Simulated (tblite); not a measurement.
Run report: C$_{2}$H$_{8}$GaO (charge −1), geometry relaxation (part 1 of 4)

System: C$_{2}$H$_{8}$GaO, charge −1, SMILES C[O][GaH2-][CH3].
Method: GFN2-xTB geometry optimisation, gas phase (tblite 0.8.0).

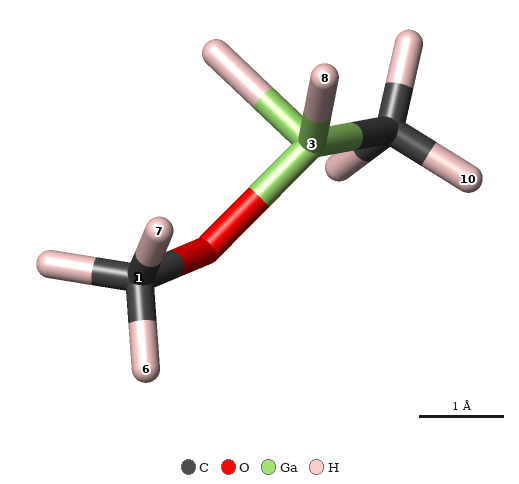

**Figure 1.** The input geometry (stick view, seen at a tilt; atoms are numbered from 1 in the order of the input). Sticks mark near contacts. Bond lengths as drawn: C–Ga 1.92 Å, C–H 1.08 to 1.13 Å, C–O 1.36 Å, Ga–H 1.58 to 1.62 Å and Ga–O 1.80 Å.

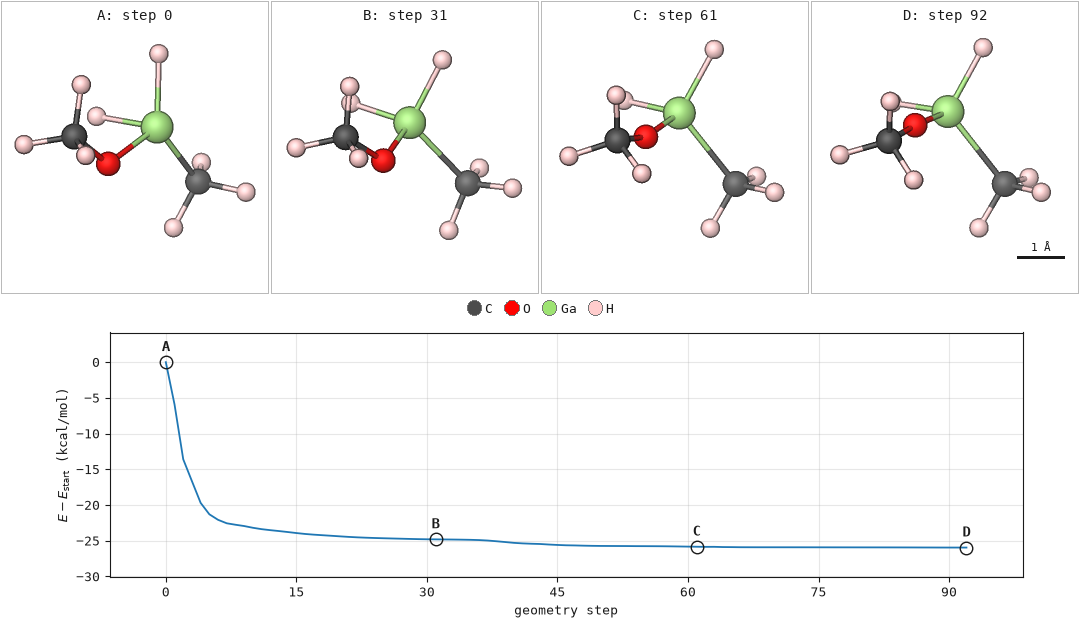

**Figure 2.** Frames of the relaxation (ball-and-stick view, seen at a tilt) above the curves, on which the letters mark them (steps are counted from 0).

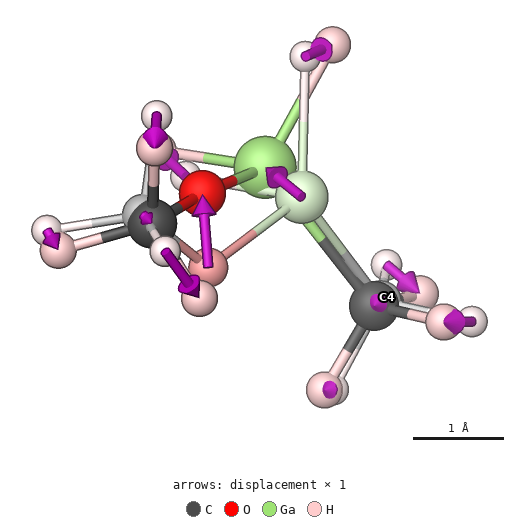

**Figure 3.** Start (faint) and end (solid) with the displacements as pink arrows, at true length (ball-and-stick view, seen at a tilt). The two geometries are laid on each other by the best rigid fit. O2 moves most after the best rigid fit: 0.84 Å. Largest moves by element: O 0.84 Å, H 0.81 Å, Ga 0.73 Å, C 0.24 Å. Among the contacts that change: Ga3–C4 1.920 → 2.046 Å, Ga3–H12 1.620 → 1.578 Å, O2–Ga3 1.800 → 1.764 Å, C4–H9 1.124 → 1.099 Å. Among the angles that change: C1–O2–Ga3 128.2° → 175.3°, H8–Ga3–H12 86.0° → 108.1°, C4–Ga3–H12 94.8° → 112.6°. The energy falls by 25.9 kcal/mol in 92 geometry steps. Largest force component: 3 eV/Å at the start, 0.009 eV/Å at the end. (Atoms are counted from 1 in the order of the input.)

These pictures come from the run below.

The input
```
{"job": {"kind": "relax", "xc": "GFN2-xTB", "basis": "xTB"}, "charge": -1, "multiplicity": 1}
C     -2.154400    -0.411100     0.235800
O     -0.807200    -0.558100     0.390600
Ga     0.501700     0.562100    -0.130000
C      2.296000     0.011500     0.274000
H     -2.580800    -1.200500    -0.403100
H     -2.701400    -0.483800     1.204400
H     -2.444600     0.576900    -0.217600
H     -0.047500     1.863400    -0.847400
H      2.336400    -1.099000     0.441900
H      2.619500     0.475200     1.234800
H      3.004100     0.273700    -0.501900
H      0.476600    -0.120500    -1.598800
```

The first line tells a small driver script what to run in tblite; the rest is the geometry in Å.

Command:
```bash
OMP_NUM_THREADS=1 python <driver script> task.json out
```

What the program printed
```
step      E/eV     max force
  0    -376.01544    3.315
  1    -376.27207    2.545
  2    -376.60491    1.541
  3    -376.73770    1.516
  4    -376.86950    1.312
  5    -376.93877    0.728
  6    -376.97234    0.543
  7    -376.99342    0.311
  8    -377.00220    0.254
  9    -377.01008    0.281
 10    -377.02059    0.286
 11    -377.02900    0.252
 12    -377.03510    0.196
 13    -377.04054    0.232
 14    -377.04641    0.232
 15    -377.05262    0.242
 16    -377.05815    0.230
 17    -377.06238    0.170
 18    -377.06578    0.179
 19    -377.06912    0.154
 20    -377.07263    0.202
 21    -377.07595    0.206
 22    -377.07871    0.145
 23    -377.08087    0.136
 24    -377.08267    0.120
 25    -377.08423    0.117
 26    -377.08562    0.108
 27    -377.08694    0.098
 28    -377.08831    0.100
 29    -377.08956    0.085
 30    -377.09042    0.089
 31    -377.09096    0.059
 32    -377.09146    0.070
 33    -377.09207    0.065
 34    -377.09279    0.106
 35    -377.09375    0.122
 36    -377.09530    0.128
 37    -377.09812    0.218
 38    -377.10247    0.280
 39    -377.10727    0.277
 40    -377.11218    0.174
 41    -377.11542    0.128
 42    -377.11752    0.242
 43    -377.11908    0.276
 44    -377.12227    0.266
 45    -377.12489    0.189
 46    -377.12693    0.089
 47    -377.12785    0.078
 48    -377.12923    0.078
 49    -377.13027    0.064
 50    -377.13090    0.059
 51    -377.13115    0.045
 52    -377.13140    0.055
 53    -377.13162    0.038
 54    -377.13207    0.036
 55    -377.13223    0.041
 56    -377.13250    0.048
 57    -377.13280    0.047
 58    -377.13340    0.051
 59    -377.13416    0.069
 60    -377.13496    0.091
 61    -377.13571    0.090
 62    -377.13650    0.057
 63    -377.13625    0.265
 64    -377.13766    0.055
 65    -377.13806    0.041
 66    -377.13871    0.050
 67    -377.13884    0.029
 68    -377.13896    0.014
 69    -377.13899    0.015
 70    -377.13902    0.015
 71    -377.13906    0.017
 72    -377.13909    0.014
 73    -377.13912    0.017
 74    -377.13917    0.020
 75    -377.13924    0.022
 76    -377.13932    0.020
 77    -377.13940    0.019
 78    -377.13947    0.022
 79    -377.13954    0.018
 80    -377.13960    0.016
 81    -377.13965    0.016
 82    -377.13970    0.021
 83    -377.13977    0.030
 84    -377.13986    0.035
 85    -377.13997    0.030
 86    -377.14010    0.035
 87    -377.14028    0.030
 88    -377.14039    0.033
 89    -377.14059    0.032
 90    -377.14068    0.017
 91    -377.14070    0.015
 92    -377.14072    0.010
```

Trajectory as extended XYZ (Å, eV, eV/Å), 66 of the 93 frames kept, from step=0 to step=92
```
12
Properties=species:S:1:pos:R:3:forces:R:3 step=0 energy=-376.01544
C    -2.1544   -0.4111    0.2358   -0.9480   0.5400  -0.0360
O    -0.8072   -0.5581    0.3906    0.0230   0.1050   1.1750
Ga    0.5017    0.5621   -0.1300   -1.2940  -0.5810  -2.9960
C     2.2960    0.0115    0.2740    0.9450  -0.5020   2.0250
H    -2.5808   -1.2005   -0.4031    0.1300   0.0240  -0.1190
H    -2.7014   -0.4838    1.2044    0.1440   0.0320  -0.0060
H    -2.4446    0.5769   -0.2176    0.1250  -0.5840   0.1630
H    -0.0475    1.8634   -0.8474    0.0010   0.5500   1.0240
H     2.3364   -1.0990    0.4419   -0.0280   0.7980  -0.2060
H     2.6195    0.4752    1.2348    0.4960  -0.2920  -0.2720
H     3.0041    0.2737   -0.5019    0.1480   0.0650  -0.0710
H     0.4766   -0.1205   -1.5988    0.2580  -0.1550  -0.6820
12
Properties=species:S:1:pos:R:3:forces:R:3 step=1 energy=-376.27207
C    -2.1680   -0.4034    0.2353   -0.3450   0.0520   0.1150
O    -0.8069   -0.5566    0.4074   -0.3200   0.2020   0.9700
Ga    0.4832    0.5538   -0.1728   -0.5070  -0.7550  -2.3770
C     2.3095    0.0043    0.3030    0.2630   0.0650   0.6090
H    -2.5790   -1.2002   -0.4048    0.1060   0.0560  -0.0870
H    -2.6994   -0.4834    1.2043    0.0190   0.0490   0.0400
H    -2.4428    0.5685   -0.2153    0.0180  -0.2250   0.0220
H    -0.0475    1.8712   -0.8327   -0.0560   0.5740   0.8940
H     2.3360   -1.0875    0.4389    0.0340   0.2570  -0.0360
H     2.6266    0.4710    1.2309    0.6550  -0.0440   0.3280
H     3.0062    0.2746   -0.5029   -0.0870  -0.0420   0.2750
H     0.4803   -0.1228   -1.6085    0.2200  -0.1880  -0.7530
12
Properties=species:S:1:pos:R:3:forces:R:3 step=3 energy=-376.73770
C    -2.1964   -0.3992    0.2448    0.4770  -0.3170   0.2110
O    -0.8255   -0.5384    0.4832   -0.0800   0.3830   0.0910
Ga    0.4408    0.4958   -0.3535    0.5350  -0.3190   0.3580
C     2.3263    0.0093    0.3524   -0.8630   0.6420  -0.8730
H    -2.5707   -1.1968   -0.4120    0.0350  -0.0380  -0.0080
H    -2.7009   -0.4797    1.2093   -0.3880   0.0150   0.1890
H    -2.4426    0.5526   -0.2143   -0.1800   0.2900  -0.1280
H    -0.0516    1.9161   -0.7592   -0.0450   0.1790   0.5040
H     2.3389   -1.0680    0.4363    0.0990  -0.3510   0.2000
H     2.6791    0.4678    1.2571    0.3720   0.0920   0.4830
H     3.0031    0.2725   -0.4827   -0.0100  -0.0340   0.3870
H     0.4976   -0.1422   -1.6787    0.0480  -0.5410  -1.4150
12
Properties=species:S:1:pos:R:3:forces:R:3 step=4 energy=-376.86950
C    -2.1958   -0.4046    0.2535    0.2670   0.0610   0.1170
O    -0.8317   -0.5214    0.5132    0.1120   0.2970  -0.1810
Ga    0.4371    0.4674   -0.4087    0.4350  -0.0530   0.8090
C     2.3103    0.0265    0.3514   -0.4640   0.1930  -0.1550
H    -2.5667   -1.1970   -0.4149    0.0860  -0.0590   0.0790
H    -2.7122   -0.4781    1.2164   -0.3600  -0.0140   0.0590
H    -2.4472    0.5540   -0.2171   -0.1210   0.0410   0.0260
H    -0.0540    1.9367   -0.7182    0.0070  -0.0530   0.3300
H     2.3424   -1.0689    0.4403    0.0330   0.1240   0.1520
H     2.7075    0.4683    1.2775   -0.0860  -0.1320  -0.1720
H     3.0034    0.2714   -0.4665    0.1070   0.0550   0.1660
H     0.5052   -0.1647   -1.7442   -0.0150  -0.4600  -1.2290
12
Properties=species:S:1:pos:R:3:forces:R:3 step=6 energy=-376.97234
C    -2.1892   -0.4038    0.2653   -0.1040   0.1970   0.0050
O    -0.8308   -0.4948    0.5305    0.1340   0.1250  -0.2030
Ga    0.4496    0.4399   -0.4292    0.0670   0.0200   0.1530
C     2.2861    0.0435    0.3502    0.2710  -0.1990   0.2480
H    -2.5576   -1.1987   -0.4118    0.1760   0.0060   0.1900
H    -2.7359   -0.4775    1.2222   -0.1230  -0.0170  -0.1140
H    -2.4560    0.5543   -0.2166   -0.0580  -0.0990   0.1250
H    -0.0548    1.9499   -0.6688    0.0870  -0.2550   0.1720
H     2.3453   -1.0596    0.4499   -0.0640   0.2680   0.0780
H     2.7234    0.4626    1.2834   -0.3920  -0.1040  -0.3610
H     3.0077    0.2737   -0.4463    0.0620   0.0940   0.0130
H     0.5104   -0.1998   -1.8461   -0.0570  -0.0370  -0.3050
12
Properties=species:S:1:pos:R:3:forces:R:3 step=7 energy=-376.99342
C    -2.1887   -0.3997    0.2687   -0.0840   0.0960  -0.0020
O    -0.8274   -0.4847    0.5279    0.0250   0.0740  -0.1190
Ga    0.4570    0.4336   -0.4268   -0.0270   0.0100  -0.1340
C     2.2855    0.0436    0.3522    0.2360  -0.1520   0.0490
H    -2.5507   -1.1989   -0.4057    0.1610   0.0040   0.1580
H    -2.7455   -0.4778    1.2206   -0.0280  -0.0050  -0.0890
H    -2.4600    0.5529   -0.2135   -0.0670  -0.0210   0.0840
H    -0.0528    1.9458   -0.6530    0.1020  -0.2480   0.1330
H     2.3444   -1.0516    0.4549   -0.0410   0.0490   0.0690
H     2.7166    0.4591    1.2766   -0.2950   0.0350  -0.0910
H     3.0099    0.2766   -0.4402    0.0690   0.0770  -0.0260
H     0.5099   -0.2093   -1.8789   -0.0510   0.0820  -0.0300
12
Properties=species:S:1:pos:R:3:forces:R:3 step=8 energy=-377.00220
C    -2.1894   -0.3964    0.2704   -0.0240   0.0260   0.0030
O    -0.8257   -0.4785    0.5243   -0.0320   0.0530  -0.0580
Ga    0.4607    0.4308   -0.4275   -0.0310  -0.0180  -0.2320
C     2.2886    0.0415    0.3527    0.0950  -0.0680  -0.1130
H    -2.5444   -1.1990   -0.3999    0.1220  -0.0200   0.1000
H    -2.7507   -0.4780    1.2183    0.0110   0.0030  -0.0350
H    -2.4634    0.5523   -0.2106   -0.0820   0.0460   0.0390
H    -0.0499    1.9392   -0.6431    0.0990  -0.2080   0.1050
H     2.3433   -1.0477    0.4587   -0.0030  -0.1150   0.0630
H     2.7081    0.4585    1.2724   -0.2030   0.1220   0.0930
H     3.0122    0.2794   -0.4376    0.0940   0.0520  -0.0410
H     0.5087   -0.2123   -1.8954   -0.0470   0.1270   0.0760
12
Properties=species:S:1:pos:R:3:forces:R:3 step=10 energy=-377.02059
C    -2.1911   -0.3881    0.2738    0.0800  -0.0600  -0.0010
O    -0.8241   -0.4627    0.5145   -0.0390   0.0350   0.0630
Ga    0.4662    0.4233   -0.4440    0.0500  -0.1210  -0.1920
C     2.2977    0.0339    0.3459   -0.1810   0.0760  -0.2080
H    -2.5252   -1.2017   -0.3836   -0.0160  -0.0730  -0.0690
H    -2.7596   -0.4781    1.2135    0.0700   0.0180   0.1110
H    -2.4760    0.5549   -0.2032   -0.0990   0.1110  -0.0480
H    -0.0376    1.9133   -0.6171    0.0610  -0.0260   0.0210
H     2.3423   -1.0493    0.4699    0.1070  -0.2100   0.0120
H     2.6779    0.4661    1.2710   -0.1110   0.1550   0.1580
H     3.0247    0.2875   -0.4358    0.1220  -0.0500   0.0160
H     0.5029   -0.2093   -1.9220   -0.0460   0.1460   0.1360
12
Properties=species:S:1:pos:R:3:forces:R:3 step=11 energy=-377.02900
C    -2.1912   -0.3845    0.2749    0.0700  -0.0610  -0.0100
O    -0.8239   -0.4544    0.5105   -0.0030   0.0330   0.0920
Ga    0.4687    0.4174   -0.4582    0.0810  -0.1480  -0.0760
C     2.3002    0.0303    0.3394   -0.2080   0.0690  -0.1250
H    -2.5156   -1.2048   -0.3767   -0.0740  -0.0600  -0.1190
H    -2.7617   -0.4778    1.2133    0.1010   0.0210   0.1380
H    -2.4846    0.5584   -0.2001   -0.0790   0.0620  -0.0590
H    -0.0293    1.8983   -0.6040    0.0400   0.0740  -0.0200
H     2.3443   -1.0547    0.4757    0.1490  -0.0980  -0.0230
H     2.6582    0.4737    1.2729   -0.1230   0.0950   0.0310
H     3.0345    0.2907   -0.4355    0.0970  -0.1040   0.0870
H     0.4987   -0.2029   -1.9295   -0.0500   0.1150   0.0850
12
Properties=species:S:1:pos:R:3:forces:R:3 step=13 energy=-377.04054
C    -2.1899   -0.3823    0.2749   -0.0220  -0.0110  -0.0050
O    -0.8231   -0.4441    0.5098    0.0270   0.0190   0.0500
Ga    0.4739    0.4048   -0.4771    0.0050  -0.0280   0.1160
C     2.2959    0.0264    0.3284   -0.0360  -0.0510   0.0550
H    -2.5084   -1.2108   -0.3746   -0.0800   0.0360  -0.0660
H    -2.7563   -0.4763    1.2193    0.1280   0.0100   0.0510
H    -2.4983    0.5636   -0.1989   -0.0030  -0.0980  -0.0130
H    -0.0168    1.8839   -0.5921    0.0450   0.1160  -0.0490
H     2.3549   -1.0636    0.4803    0.1380   0.1230  -0.0420
H     2.6251    0.4871    1.2732   -0.1610  -0.0170  -0.1660
H     3.0510    0.2884   -0.4305    0.0150  -0.1150   0.1600
H     0.4902   -0.1874   -1.9299   -0.0560   0.0140  -0.0920
12
Properties=species:S:1:pos:R:3:forces:R:3 step=14 energy=-377.04641
C    -2.1890   -0.3824    0.2746   -0.0560   0.0110   0.0080
O    -0.8221   -0.4391    0.5109    0.0140  -0.0020   0.0100
Ga    0.4772    0.3979   -0.4815   -0.0820   0.0720   0.1260
C     2.2911    0.0239    0.3229    0.0870  -0.1080   0.1130
H    -2.5081   -1.2129   -0.3763   -0.0530   0.0850  -0.0040
H    -2.7495   -0.4752    1.2244    0.1160  -0.0050  -0.0110
H    -2.5050    0.5640   -0.1993    0.0380  -0.1540   0.0150
H    -0.0096    1.8809   -0.5891    0.0620   0.0950  -0.0470
H     2.3645   -1.0656    0.4811    0.0990   0.1460  -0.0200
H     2.6050    0.4936    1.2694   -0.1550  -0.0370  -0.1690
H     3.0594    0.2834   -0.4235   -0.0110  -0.0740   0.1360
H     0.4844   -0.1790   -1.9308   -0.0590  -0.0290  -0.1570
12
Properties=species:S:1:pos:R:3:forces:R:3 step=16 energy=-377.05815
C    -2.1883   -0.3823    0.2760   -0.0260   0.0030   0.0310
O    -0.8202   -0.4264    0.5129   -0.0140  -0.0580  -0.0550
Ga    0.4807    0.3864   -0.4874   -0.1600   0.1640  -0.0210
C     2.2848    0.0140    0.3139    0.1460  -0.0960   0.0740
H    -2.5079   -1.2128   -0.3776   -0.0120   0.0840   0.0780
H    -2.7317   -0.4736    1.2343    0.0270  -0.0400  -0.0410
H    -2.5185    0.5578   -0.1989    0.0720  -0.1040   0.0230
H     0.0103    1.8783   -0.5810    0.0810   0.0780  -0.0460
H     2.3897   -1.0650    0.4846    0.0200  -0.0290   0.0740
H     2.5530    0.5069    1.2560   -0.0720  -0.0060   0.0090
H     3.0779    0.2709   -0.4009    0.0100   0.0500   0.0010
H     0.4681   -0.1644   -1.9490   -0.0710  -0.0460  -0.1290
```

Time and hardware: the GFN2-xTB geometry optimisation behind this (12 atoms in its input) took 0.64 s of wall time on one thread of Arm Neoverse V2. The host was shared with other jobs.
